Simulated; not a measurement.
## Electronic structure of FH$_{4}$NOSi (SMILES N[SiH](O)F) in real space

```xyz
8

N    -1.0125    0.5820   -0.1154
Si    0.5773   -0.0147   -0.1822
O     0.8374   -1.0942    1.0091
F     0.6942   -0.6658   -1.6344
H    -1.4688    0.9167   -0.9480
H    -1.3755    1.0220    0.7136
H     1.6855    0.9487   -0.0553
H     0.1547   -1.7518    1.1569
```

Geometry: PBE0-D4/def2-TZVP.

The calculation used an electronic-structure code, RKS PBE0-D4/def2-TZVPP.

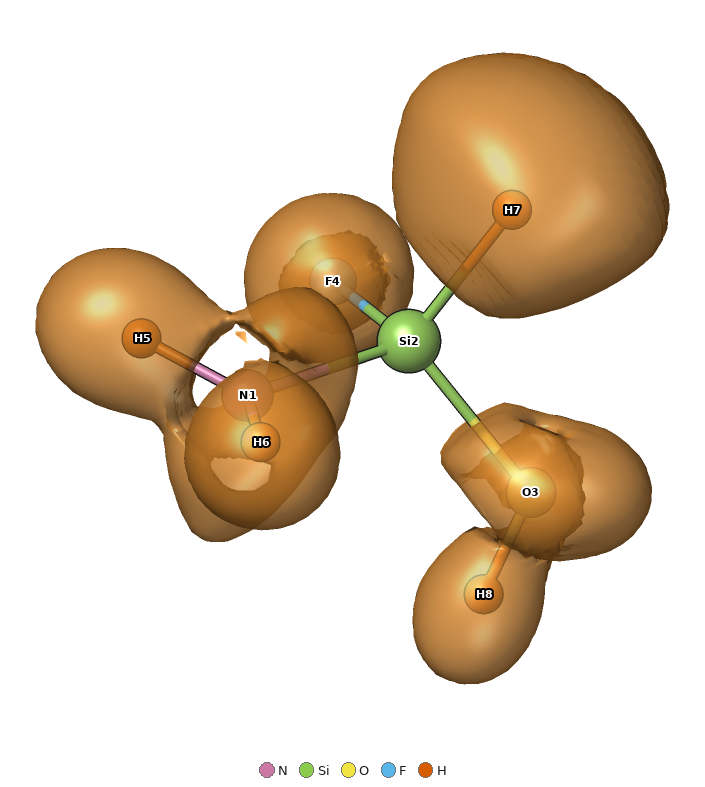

Figure 1. Isosurface of the electron localisation function at 0.8 (orange), seen at a tilt. Core shells and regions of very low density are left out.

### Describe the localisation domains.

At this value the surface marks out one region around a hydrogen nucleus, one region wrapped around F (its lone pairs, merged into a ring or cap), one joined region spread over several atoms (H, N), in which their bonds and any lone pairs are merged and one joined region spread over several atoms (H, O), in which their bonds and any lone pairs are merged. Along the contacts the grid gives the following. Si–F (1.60 Å): the ELF peaks at about 0.85 in the valence shell of F, 0.6 Å from its nucleus, and is about 0.50 at the midpoint. Si–O (1.63 Å): the ELF peaks at about 0.90 between the atoms: a polar covalent bond.

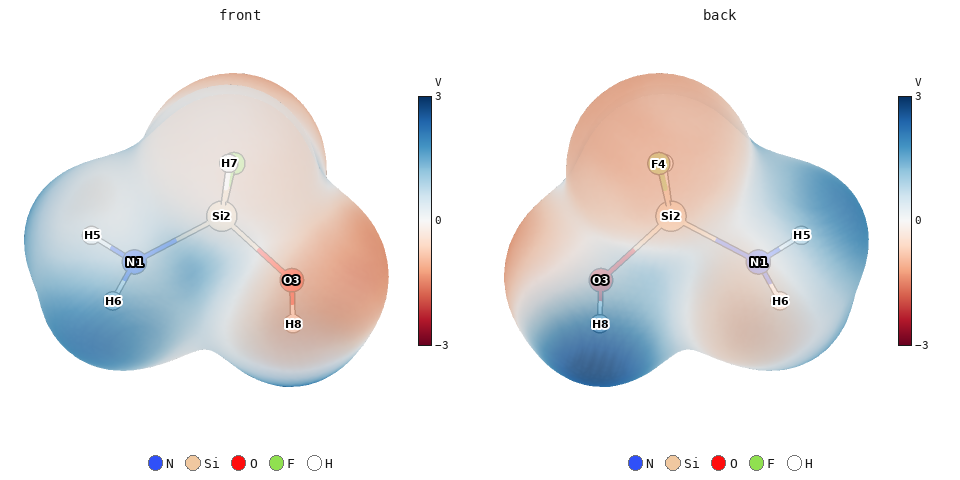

Figure 2. The electrostatic potential painted on the density surface at 0.002 e/bohr³, seen from the front and from behind; red is negative and blue positive.

### Where is the surface potential most negative and most positive?

The most negative region (about −1.3 V) lies over O3, the most positive (about +2.7 V) over H8. O3 is a likely acceptor of a hydrogen bond.

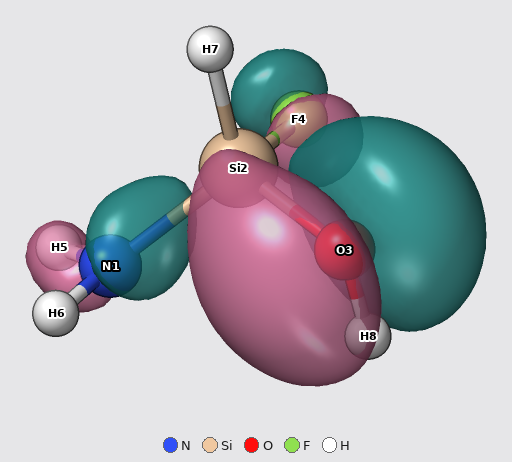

Figure 3. The HOMO−1 at ±0.1 Å⁻³ᐟ² (teal and pink are the two phases), seen at a tilt.

### Describe this orbital and give its energy.

Its weight (Hirshfeld) is mainly on O3 (about 75 %); largely a lone pair of O3. Its energy is −9.78 eV.

Time and hardware: the PBE0-D4/def2-TZVPP single point behind this (8 atoms in its input) took 2.2 s of wall time on 2 threads of AMD EPYC 7R13. Launch command: `dft run in.yaml --threads 2 --pin off --events-out ev --progress --plain --max-ram 22528MiB --backend cpu`. The host was shared, and the program was a development build.
